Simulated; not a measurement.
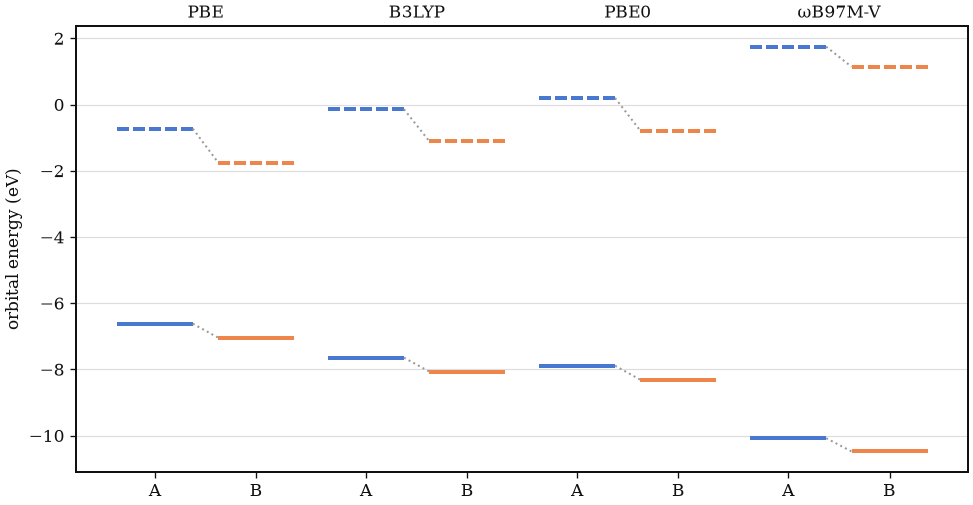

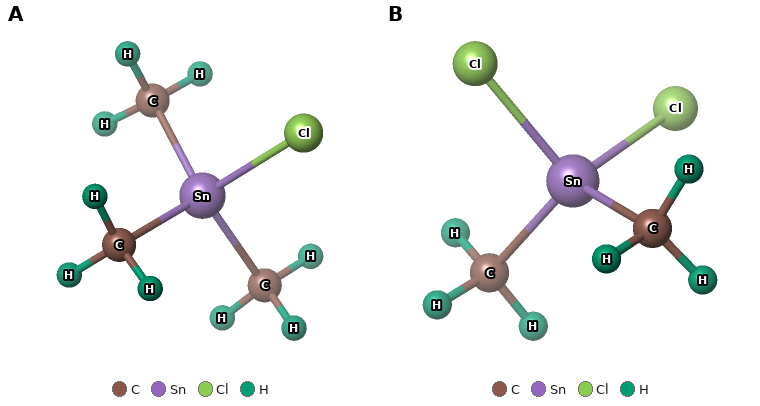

One change: A, C₃H₉ClSn (SMILES [CH3][Sn]([CH3])([CH3])[Cl]), becomes B, C₂H₆Cl₂Sn (SMILES [CH3][Sn]([CH3])([Cl])[Cl]). CH₃ on Sn is replaced by Cl. HOMO (solid) and LUMO (dashed) computed in def2-TZVPP at PBE0-D4/def2-TZVP geometries, both minima by their frequencies, gas phase. Empty levels above zero depend strongly on the basis.

What does the change do to HOMO and LUMO?

PBE: the HOMO falls by 0.42 eV, the LUMO falls by 1.02 eV, and the separation goes from 5.89 to 5.29 eV. B3LYP: the HOMO falls by 0.42 eV, the LUMO falls by 0.97 eV, and the separation goes from 7.51 to 6.96 eV. PBE0: the HOMO falls by 0.43 eV, the LUMO falls by 0.99 eV, and the separation goes from 8.09 to 7.52 eV. ωB97M-V: the HOMO falls by 0.40 eV, the LUMO falls by 0.60 eV, and the separation goes from 11.83 to 11.62 eV.

Do the functionals agree on the effect?

They agree on the direction for both levels; the HOMO shift lies between −0.43 and −0.40 eV and the LUMO shift between −1.02 and −0.60 eV, while the separations themselves differ by up to 6.3 eV between functionals.

Known limits of this run: core potentials past krypton; spin-orbit coupling is left out, and with Sn it can shift these values.
